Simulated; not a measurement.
# Band gap in an electric field: honeycomb AlP under honeycomb AsSb, AA'

Runs of a honeycomb AlP under honeycomb AsSb, AA', by PBEsol; each point is a run of its own. Spin–orbit coupling is left out.

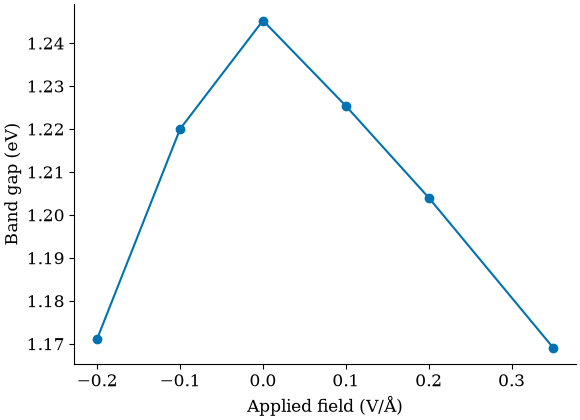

Without a field the gap is 1.25 eV; at 0.35 V/Å it is 1.17 eV.

Unless a measurement is named, the values are calculated.

Measured cost of this study's runs, whether or not they are used above (PBEsol-D3(BJ), AlSbAsP, 4 atoms, k-mesh 12×12×1, cutoff 420 eV), all on 2 threads of Arm Neoverse V2, shared host:

| run | runs | wall time |
| --- | --- | --- |
| SCF, bands and DOS | 2 | 28 s each |
| SCF and bands | 4 | 13 s each |
